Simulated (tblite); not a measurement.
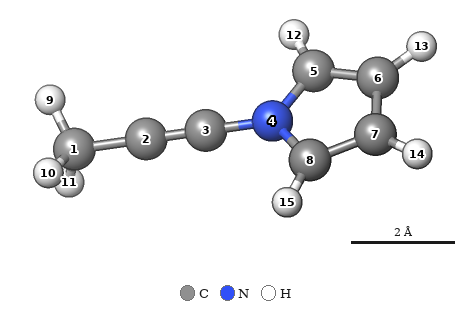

Fig. 1: The input geometry (ball-and-stick view, seen at a tilt; atoms are numbered from 1 in the order of the input).

## Run report: C$_{7}$H$_{7}$N, molecular dynamics (part 1 of 2)

C$_{7}$H$_{7}$N, computed with GFN2-xTB Langevin dynamics, gas phase (tblite 0.8.0).

It belongs to a series of runs on one base structure; here: H on C replaced by N-pyrrolyl.

**What the program printed**
```
t/fs     T/K      E/eV
    0.0   239.3   -582.69449
   25.0   121.8   -582.35662
   50.0   207.9   -582.44540
   75.0   152.7   -582.33695
  100.0   202.3   -582.48857
  125.0   193.6   -582.27764
  150.0   306.2   -582.36585
  175.0   266.5   -582.22901
  200.0   224.0   -582.25253
  225.0   299.4   -582.23134
  250.0   275.7   -582.35176
  275.0   300.8   -582.32023
  300.0   256.2   -582.08270
  325.0   325.8   -582.11791
  350.0   363.7   -582.25035
  375.0   265.0   -582.24409
  400.0   276.4   -582.20658
  425.0   272.1   -582.36143
  450.0   317.4   -582.30620
  475.0   271.2   -582.08332
  500.0   336.3   -582.15726
  525.0   267.6   -582.09859
  550.0   296.5   -582.25341
  575.0   319.4   -582.21027
  600.0   309.5   -582.11247
  625.0   384.6   -582.26510
  650.0   344.2   -582.27856
  675.0   303.2   -582.27998
  700.0   331.7   -582.23195
  725.0   247.1   -582.03132
  750.0   299.5   -582.18822
  775.0   355.3   -582.32400
  800.0   226.8   -582.05904
  825.0   285.7   -582.02776
  850.0   472.2   -582.30504
  875.0   252.4   -582.06046
  900.0   356.2   -582.25553
  925.0   395.6   -582.23232
  950.0   229.5   -581.96354
  975.0   289.1   -582.21711
 1000.0   406.3   -582.19056
```

**Trajectory as extended XYZ (Å, eV, eV/Å), 31 of the 41 frames kept, from step=0 to step=40**
```
15
Properties=species:S:1:pos:R:3:forces:R:3 step=0 time_fs=0.0 energy=-582.69449 temperature=239.3
C     2.7426   -1.6454   -1.4419   -0.0005   0.0009   0.0011
C     1.5831   -0.9506   -0.9307   -0.0020   0.0018  -0.0010
C     0.6198   -0.3725   -0.5071   -0.0038   0.0033  -0.0016
N    -0.4560    0.2743   -0.0343    0.0009  -0.0042   0.0009
C    -0.7525    0.4593    1.2867   -0.0020   0.0003  -0.0013
C    -1.9228    1.1580    1.3661   -0.0018   0.0015  -0.0013
C    -2.3544    1.4072    0.0446    0.0019  -0.0019  -0.0049
C    -1.4327    0.8520   -0.7957    0.0039  -0.0017  -0.0001
H     3.5866   -1.5044   -0.7674    0.0033   0.0009   0.0025
H     3.0065   -1.2519   -2.4230    0.0012   0.0007  -0.0028
H     2.5363   -2.7120   -1.5322   -0.0026  -0.0026   0.0001
H    -0.1083    0.0791    2.0553   -0.0012   0.0018   0.0004
H    -2.4216    1.4613    2.2653    0.0021  -0.0014   0.0027
H    -3.2417    1.9342   -0.2464    0.0016   0.0004   0.0020
H    -1.3891    0.8193   -1.8669   -0.0009   0.0003   0.0032
15
Properties=species:S:1:pos:R:3:forces:R:3 step=1 time_fs=25.0 energy=-582.35662 temperature=121.8
C     2.6350   -1.7200   -1.5215   -0.7028  -0.3018  -0.2165
C     1.5920   -0.9403   -0.9000   -0.5739  -0.0331  -0.6803
C     0.7076   -0.2256   -0.5108   -0.3986  -0.5538   0.3512
N    -0.4238    0.3012   -0.0105    0.2383  -0.0524   0.6231
C    -0.7756    0.4723    1.3085    0.0962   0.2399  -0.0594
C    -1.9365    1.1778    1.3864   -0.8997  -0.2053  -1.3956
C    -2.3615    1.3581    0.0131    0.2461   0.1060   0.5755
C    -1.4112    0.7999   -0.8003   -0.4434   0.5792   1.3158
H     3.4092   -1.6225   -0.8370    1.9210  -0.1947   1.2113
H     2.9991   -1.3055   -2.4548   -0.3665  -0.0578  -0.2846
H     2.3773   -2.7950   -1.5970   -0.0904   0.6843  -0.1853
H    -0.2287    0.0782    2.1297    0.5553  -0.1161   0.0841
H    -2.5248    1.4190    2.2694    0.4434  -0.0343  -0.4559
H    -3.2317    1.8830   -0.3398   -0.0038  -0.1224   0.1743
H    -1.3436    0.7011   -1.8380   -0.0212   0.0624  -1.0578
15
Properties=species:S:1:pos:R:3:forces:R:3 step=3 time_fs=75.0 energy=-582.33695 temperature=152.7
C     2.4446   -1.8036   -1.5448    1.4626   0.3323   0.2367
C     1.4598   -0.9149   -1.0238   -1.4944   1.5746   1.4151
C     0.5554   -0.3044   -0.4842    0.5824  -0.0295  -0.8117
N    -0.4898    0.4554   -0.0456    1.3453  -0.9402   1.1130
C    -0.7659    0.5847    1.3069   -1.5444   0.4450  -0.7310
C    -2.0226    1.1450    1.4370    0.1796   0.0402  -1.4249
C    -2.4879    1.3780    0.0980    1.1846  -0.6285   0.6737
C    -1.5079    0.9467   -0.7717   -1.3281   0.4043   0.9583
H     3.3732   -1.9496   -0.9052   -1.1650   0.4335  -0.6525
H     2.7225   -1.4806   -2.5461    0.2724   0.1010   0.0178
H     1.9368   -2.7168   -1.6353   -0.3455  -1.6638  -0.1795
H    -0.1659    0.1767    2.0659    0.7217  -0.2202   0.3976
H    -2.6110    1.4177    2.2963    0.4200  -0.2064   0.0540
H    -3.4530    1.6989   -0.1716   -0.5672   0.4967  -0.1916
H    -1.5561    0.9789   -1.8192    0.2759  -0.1390  -0.8748
15
Properties=species:S:1:pos:R:3:forces:R:3 step=4 time_fs=100.0 energy=-582.48857 temperature=202.3
C     2.3487   -1.7488   -1.5320    0.5634  -0.8100  -1.3921
C     1.3775   -0.8597   -1.0257   -0.0712   0.0263   0.5437
C     0.4895   -0.1955   -0.5890   -0.8992   0.6077   0.7708
N    -0.5498    0.4573   -0.0225    1.6090  -0.4937  -0.1678
C    -0.7642    0.5938    1.3113   -0.7915   0.0835   0.2349
C    -2.0126    1.1508    1.4432   -0.1875   0.1498  -0.7707
C    -2.5397    1.3984    0.1372    0.6392   0.3025   0.1556
C    -1.5570    0.9762   -0.7304   -1.4303   0.3632  -0.3621
H     3.2249   -1.8939   -0.9113   -0.0312   0.1661   0.2586
H     2.6681   -1.3445   -2.5004    0.2161  -0.1892   0.0317
H     1.8867   -2.7301   -1.7270    0.1534   0.1970   0.1207
H    -0.0473    0.3001    2.0586   -0.1260  -0.0681  -0.2039
H    -2.5554    1.3326    2.3338   -0.0526   0.1842   0.5371
H    -3.4294    1.9706   -0.1355    0.4281  -0.5976   0.2921
H    -1.5479    0.9300   -1.8022   -0.0196   0.0786  -0.0486
15
Properties=species:S:1:pos:R:3:forces:R:3 step=5 time_fs=125.0 energy=-582.27764 temperature=193.6
C     2.3474   -1.7628   -1.5573   -1.2703  -1.0306   1.4952
C     1.3510   -0.8584   -0.9579    1.6374  -1.6597  -1.4557
C     0.4683   -0.1340   -0.6394   -2.7863   1.5571   1.1976
N    -0.6120    0.5146   -0.0667    1.1910  -1.0970   0.1391
C    -0.8251    0.5719    1.2853    0.7171  -0.2023   0.9156
C    -2.0358    1.1613    1.5013   -0.4921   1.0321   0.2554
C    -2.5919    1.5079    0.2295    0.1802  -0.9724   0.5967
C    -1.7133    0.9845   -0.6907   -0.6942   0.8982  -1.5804
H     3.1082   -1.8862   -0.8019    0.3789  -0.2441   0.3168
H     2.8346   -1.3700   -2.4069    0.0616   0.3863  -1.0470
H     1.8890   -2.8014   -1.7400    0.5227   1.5786   0.0404
H    -0.0864    0.1662    2.0105   -0.7329   0.4722  -0.8201
H    -2.4964    1.5064    2.4419    0.5432  -0.6219  -0.6142
H    -3.5965    1.9234    0.1468    0.7185  -0.1638  -0.4092
H    -1.7593    0.9890   -1.7970    0.0250   0.0673   0.9697
15
Properties=species:S:1:pos:R:3:forces:R:3 step=7 time_fs=175.0 energy=-582.22901 temperature=266.5
C     2.2661   -1.7004   -1.5778    1.1834   2.2751   0.4727
C     1.1990   -0.8930   -1.0186   -2.0197   1.2299   0.5992
C     0.1837   -0.2736   -0.7018    4.0746  -2.3970  -1.1194
N    -0.7076    0.3820   -0.0296   -1.6589   1.7938   1.6701
C    -0.8127    0.5659    1.3481    0.8692  -1.2599  -0.2373
C    -1.9710    1.2321    1.5826   -0.1538  -0.0733   0.1014
C    -2.5525    1.5617    0.3166   -2.0509   1.0519   2.0871
C    -1.7524    1.0610   -0.6036    1.1103  -1.2713  -2.9788
H     2.9751   -1.9553   -0.7607   -0.4955  -0.0837  -0.5732
H     2.8314   -1.0748   -2.3297   -0.4500  -0.6553   0.6203
H     1.8366   -2.5221   -2.0489   -0.3423  -1.5624  -0.6985
H    -0.0707    0.0887    2.0332   -0.9040   0.6245  -0.8081
H    -2.3908    1.3397    2.5643   -0.0374   0.4406  -0.0795
H    -3.5194    2.0867    0.1966    1.0027  -0.4142  -0.0048
H    -1.8162    0.9958   -1.7084   -0.1279   0.3014   0.9489
15
Properties=species:S:1:pos:R:3:forces:R:3 step=8 time_fs=200.0 energy=-582.25253 temperature=224.0
C     2.2671   -1.6873   -1.7585   -1.2586   1.6199   0.3888
C     1.0921   -1.0169   -1.1248   -0.7182   0.8696   0.6318
C     0.2216   -0.3148   -0.6168    2.1326  -1.7661  -1.4145
N    -0.7405    0.3908   -0.0388   -1.3700  -0.1256   2.0650
C    -0.9071    0.4761    1.3779    2.3142  -1.0653  -1.0067
C    -1.9442    1.2806    1.6558   -0.3687   0.7783  -0.1028
C    -2.5187    1.6176    0.3989   -0.8327   0.5245   0.0943
C    -1.8385    1.0276   -0.6044    1.7834  -0.3531   0.5024
H     3.0293   -1.9070   -1.0393    0.2566  -0.0590   0.4663
H     2.6577   -1.0003   -2.5042    0.1903   0.1563  -0.0415
H     1.9781   -2.5666   -2.2713   -0.4312  -0.9522  -0.3117
H    -0.1793   -0.0455    2.0565   -0.8757   0.7358  -0.9684
H    -2.1203    1.7396    2.6220   -0.4214  -0.4475  -0.3463
H    -3.3816    2.2070    0.1664   -0.2148   0.2069   0.4444
H    -1.8904    1.1616   -1.6554   -0.1858  -0.1224  -0.4011
15
Properties=species:S:1:pos:R:3:forces:R:3 step=9 time_fs=225.0 energy=-582.23134 temperature=299.4
C     2.1447   -1.5710   -1.9370   -1.4492  -1.0034  -0.8218
C     1.0026   -1.0391   -1.2133    1.1665  -0.6091  -1.2952
C     0.2061   -0.4111   -0.5935   -0.3233   0.2229  -0.1950
N    -0.7744    0.2214    0.0006   -1.6791   2.5367   1.1803
C    -0.7981    0.5247    1.3566   -1.0612  -0.4420  -2.3272
C    -1.8744    1.2782    1.5959   -1.3653   1.0747   1.1401
C    -2.5111    1.6384    0.3940    1.2729  -0.8149  -0.9416
C    -1.7701    1.0308   -0.5795    0.6488  -1.4968  -0.6664
H     2.8660   -1.7370   -1.1922    1.2754  -0.4132   0.6229
H     2.5022   -0.8998   -2.7029    0.0553   0.3748  -0.0293
H     1.8828   -2.5346   -2.4665    0.2011   0.8156   0.6857
H    -0.1346    0.0971    1.9860    1.7308  -1.1408   1.7100
H    -2.2625    1.5186    2.5650    0.1696   0.2804   0.2127
H    -3.3023    2.2942    0.1632   -0.6049   0.3458   0.2864
H    -1.9045    0.9312   -1.6551   -0.0374   0.2694   0.4385
15
Properties=species:S:1:pos:R:3:forces:R:3 step=11 time_fs=275.0 energy=-582.32023 temperature=300.8
C     1.9219   -1.6618   -2.2573   -1.2039   0.8832   0.6301
C     0.9493   -0.8787   -1.4189    0.5520  -0.9204   0.0399
C     0.1656   -0.4739   -0.5871    0.5540  -0.3540  -0.5725
N    -0.7885    0.1740    0.1093    0.1571   0.0919  -0.5573
C    -0.8008    0.5114    1.4246    0.3088   0.0168   1.0612
C    -1.9000    1.3446    1.6435    2.2763  -1.1140  -0.4086
C    -2.4775    1.5363    0.4092   -0.7747  -0.2905  -1.1862
C    -1.8230    0.7998   -0.5389   -0.0125  -0.3433   0.1376
H     2.8542   -1.8544   -1.7265   -0.0758   0.4341  -0.1508
H     2.0278   -1.1485   -3.2100    0.4766   0.3003   0.1721
H     1.5112   -2.6192   -2.5307   -0.4226  -0.4767   0.2164
H    -0.0158    0.0972    2.1052   -1.0150   0.5834  -0.7190
H    -2.1360    1.9019    2.4878   -0.2830   0.2932   1.2578
H    -3.3661    2.0781    0.2554   -0.6564   0.5590  -0.2666
H    -2.0356    0.5640   -1.5747    0.1191   0.3372   0.3460
15
Properties=species:S:1:pos:R:3:forces:R:3 step=12 time_fs=300.0 energy=-582.08270 temperature=256.2
C     1.8177   -1.5954   -2.2824    1.3628  -1.6802  -1.5981
C     1.0087   -0.8712   -1.4266   -1.9482   1.0505   2.4236
C     0.2004   -0.4485   -0.6316    1.1335  -0.6102  -1.0113
N    -0.6893    0.2092    0.0921   -1.5874  -0.0552  -2.0620
C    -0.6754    0.4616    1.3809   -3.1134   2.4403   0.7822
C    -1.8266    1.2608    1.6269    1.6714  -1.2462   1.3778
C    -2.5828    1.3977    0.4602    0.4150   0.2381  -0.0429
C    -1.8607    0.6936   -0.4770    0.2721   0.3839  -0.1783
H     2.8172   -1.8290   -1.8845   -0.0444   0.7937  -0.2381
H     1.7907   -1.0356   -3.2244    0.6776  -0.3489  -0.0490
H     1.4400   -2.6117   -2.4656   -0.4249   0.1761  -0.1270
H     0.1191    0.2886    2.0093    1.2943  -0.5148   1.0407
H    -2.0197    1.5121    2.6571   -0.3845   0.4538  -0.2555
H    -3.4380    2.0840    0.3281    0.6243  -1.0157   0.0304
H    -2.0496    0.5625   -1.5228    0.0517  -0.0654  -0.0924
15
Properties=species:S:1:pos:R:3:forces:R:3 step=13 time_fs=325.0 energy=-582.11791 temperature=325.8
C     1.8966   -1.5684   -2.3743    1.0179  -1.1426   0.0435
C     1.0776   -0.8437   -1.4553   -0.6954  -0.1279   0.4543
C     0.2574   -0.4014   -0.6947   -1.0420   0.7792   0.8411
N    -0.7174    0.2234    0.0688    1.1222  -0.5858  -1.9589
C    -0.6422    0.4843    1.3995   -1.3165   0.0343   1.2530
C    -1.8467    1.1092    1.7874    1.0301  -1.0258  -1.1595
C    -2.6277    1.1529    0.5820    1.6421  -0.0086  -0.0061
C    -1.8959    0.6909   -0.5252    0.1455  -0.0366   3.5621
H     2.9493   -1.5499   -2.0526   -0.1367   0.5187  -0.2430
H     1.7668   -1.1431   -3.3637    0.1866  -0.0758  -0.1203
H     1.7156   -2.6714   -2.4003   -0.5331   0.7846  -0.0079
H     0.0787    0.0107    2.1003   -0.3441   0.7259  -1.0972
H    -2.0720    1.4465    2.8194   -0.0139  -0.3735  -1.2577
H    -3.6093    1.4964    0.5986   -1.2058   0.5952  -0.3278
H    -2.1488    0.5858   -1.5553    0.1433  -0.0613   0.0244
15
Properties=species:S:1:pos:R:3:forces:R:3 step=15 time_fs=375.0 energy=-582.24409 temperature=265.0
C     2.0643   -1.3901   -2.2569   -0.0164  -0.0685  -0.1990
C     1.0412   -0.9910   -1.3082    1.3551  -0.4912  -1.4644
C     0.2656   -0.2763   -0.7599   -1.4109   0.9866   0.8569
N    -0.6795    0.2811    0.0163   -0.6541  -0.7798  -0.8230
C    -0.5400    0.4563    1.3413   -0.6125   0.5751   1.0403
C    -1.7500    0.8905    1.8297   -0.9535  -0.8200   0.6458
C    -2.7539    0.8135    0.8132    1.9808  -0.3656  -1.6808
C    -2.0049    0.4252   -0.3222   -1.1640   0.8183   0.4981
H     2.9880   -0.8330   -2.0788   -0.2330   0.2045  -0.2421
H     1.7073   -1.3033   -3.3017    0.2019   0.2890   0.5925
H     2.3164   -2.4198   -2.1132    0.0848  -0.8008   0.1557
H     0.3604    0.2183    1.8893   -0.1160   0.3157  -0.3060
H    -1.9474    1.0035    2.8850    0.0030   0.2939  -0.1495
H    -3.8377    0.9954    0.7563    1.0694  -0.0117   0.4870
H    -2.3744    0.3653   -1.3506    0.4654  -0.1455   0.5884
15
Properties=species:S:1:pos:R:3:forces:R:3 step=16 time_fs=400.0 energy=-582.20658 temperature=276.4
C     2.1333   -1.3891   -2.2096   -0.4210   0.2344  -0.0345
C     0.9908   -0.8967   -1.3751    2.7850  -1.3810  -1.6707
C     0.1998   -0.2677   -0.7486    0.0358   0.0858   0.4414
N    -0.7261    0.1367    0.0913   -1.2705   0.9829   0.3754
C    -0.5691    0.5414    1.3810    2.0741  -0.2174   0.6525
C    -1.7633    0.7849    1.9619   -1.1374   1.2119   0.1261
C    -2.7060    0.6610    0.9206    2.0921  -0.8167  -1.4988
C    -2.0431    0.2840   -0.2411   -0.3745  -0.2069   1.4560
H     3.0075   -0.6863   -2.1123   -0.8932  -0.6275  -0.0739
H     1.7795   -1.3817   -3.2792    0.5000  -0.1476   0.9934
H     2.4946   -2.4282   -1.9268   -0.7195   1.2626  -0.2322
H     0.4438    0.6293    1.7898   -0.5909  -0.2406  -0.1282
H    -2.0346    1.2441    2.9262    0.5930  -0.6797  -0.6389
H    -3.7108    0.7813    0.9191   -2.5543   0.4433   0.3924
H    -2.4057   -0.0244   -1.1956   -0.1188   0.0965  -0.1601
15
Properties=species:S:1:pos:R:3:forces:R:3 step=17 time_fs=425.0 energy=-582.36143 temperature=272.1
C     2.1306   -1.3190   -2.1403    0.6843  -0.0619   0.5668
C     1.0061   -0.7188   -1.4375    0.2451  -0.4048   0.7105
C     0.1647   -0.3732   -0.6415    1.5601  -0.4884  -1.2924
N    -0.7465    0.1414    0.1431   -2.5809  -0.0035   0.6676
C    -0.5810    0.4834    1.4537   -1.0470   0.4639  -0.0648
C    -1.8082    0.7992    1.9698    0.3337  -0.2639   0.1080
C    -2.7717    0.5419    1.0068   -1.6873  -0.0781  -1.2323
C    -2.1304    0.1355   -0.1335    0.9268  -0.0566  -0.0771
H     2.9940   -0.6127   -2.1175   -0.4732  -0.5577   0.2027
H     1.8567   -1.4157   -3.1653   -0.1834  -0.2553  -0.8586
H     2.4589   -2.3412   -1.7603   -0.5545   1.3320  -0.1899
H     0.3342    0.5255    1.9590    1.0296   0.0120   0.1368
H    -2.0835    1.1381    2.9256    0.2350   0.2379   0.9087
H    -3.8753    0.6579    1.1358    1.2912  -0.1123  -0.2211
H    -2.4885   -0.1719   -1.1186    0.2207   0.2367   0.6350
15
Properties=species:S:1:pos:R:3:forces:R:3 step=19 time_fs=475.0 energy=-582.08332 temperature=271.2
C     2.1393   -1.0358   -2.2131   -0.6877   1.9112  -0.4728
C     1.0241   -0.6091   -1.3369    0.5678   0.1868  -1.5437
C     0.0788   -0.2167   -0.7111   -0.6908  -0.0288   0.6377
N    -0.8904    0.0812    0.1923    0.3375   0.2642   0.4521
C    -0.6056    0.5436    1.4591   -1.8625   0.2855  -0.1290
C    -1.8088    0.7906    2.1081    0.3091  -0.2636  -1.1986
C    -2.8378    0.4124    1.2099    2.6984  -0.1351  -1.0735
C    -2.2556    0.0285    0.0259    0.8070  -0.9661  -0.2120
H     2.9957   -0.3586   -2.0766   -0.1693  -0.5229   0.3166
H     2.0368   -1.1286   -3.3182   -0.8668   0.6172   0.6755
H     2.2471   -2.0124   -1.9091    1.2038  -2.1781   0.8339
H     0.3820    0.7282    1.7494    0.9119   0.1131   0.3485
H    -2.0435    1.2542    3.0408    0.4514  -0.1284   0.2883
H    -3.8343    0.4863    1.3428   -2.6956   0.1776   0.5601
H    -2.5770   -0.5178   -0.8663   -0.3142   0.6674   0.5169
15
Properties=species:S:1:pos:R:3:forces:R:3 step=20 time_fs=500.0 energy=-582.15726 temperature=336.3
C     2.0532   -0.8050   -2.2306   -1.3494  -0.3133  -1.9680
C     0.8932   -0.4850   -1.4198    1.6210   0.0347  -0.9905
C    -0.0160   -0.2965   -0.6787   -0.5220   0.3076   0.2124
N    -0.9315    0.0919    0.1948    0.4806   0.2258   0.9226
C    -0.5637    0.5763    1.4432   -2.8964  -0.4604  -1.2123
C    -1.7601    0.8228    2.0772   -0.0563  -0.6953   0.2658
C    -2.8497    0.4198    1.2514   -0.0859  -0.0513   0.1192
C    -2.2670   -0.0095    0.0807   -0.6751   0.5216   0.6132
H     2.9008   -0.1508   -2.0542    0.1370  -0.6286   0.6044
H     1.8272   -0.6165   -3.3270   -0.1276   0.0629   0.9110
H     2.1157   -1.9038   -2.2158    0.9818   0.4494   0.4048
H     0.4460    0.5673    1.6481    1.4098   0.3847   0.7375
H    -1.8805    1.1193    3.0892    0.0601   0.3308   0.4214
H    -3.9338    0.3547    1.5300    1.4782   0.3539  -0.4194
H    -2.6876   -0.1957   -0.8653   -0.4559  -0.5226  -0.6220
15
Properties=species:S:1:pos:R:3:forces:R:3 step=21 time_fs=525.0 energy=-582.09859 temperature=267.6
C     1.9831   -0.6330   -2.3020   -0.4286   0.0179  -2.0694
C     0.8317   -0.4284   -1.4865   -0.1763  -0.3924   0.9881
C    -0.0380   -0.3741   -0.6524    0.8098   0.5389  -0.6622
N    -0.9319    0.1000    0.2019   -0.3883   0.3213   1.8924
C    -0.6350    0.5861    1.4858    2.8485  -0.1487  -1.0877
C    -1.7725    0.7639    2.1949   -0.2655   0.2731   0.2469
C    -2.8371    0.4443    1.3098    0.5569  -0.4676  -0.3785
C    -2.2709    0.0083    0.1077   -1.7895   0.2144   1.4107
H     2.7955   -0.0127   -1.9846    0.7688  -0.3849   0.8143
H     1.7385   -0.1148   -3.2388   -0.1765  -0.1917  -0.4495
H     2.2102   -1.6771   -2.6137    0.0603   0.6871   0.7973
H     0.4843    0.8027    1.6649   -2.0960  -0.4621   0.0479
H    -1.8382    1.0509    3.2562   -0.0180  -0.0472  -0.9914
H    -3.8712    0.5212    1.6000    0.0831  -0.1546  -0.3566
H    -2.8007   -0.4542   -0.7036    0.2113   0.1966  -0.2022
```

Cost: the tblite run behind this (15 atoms in its input) took 17 s of wall time on one thread of Arm Neoverse N1, with a peak memory of 0.18 GiB. The host was shared with other jobs.
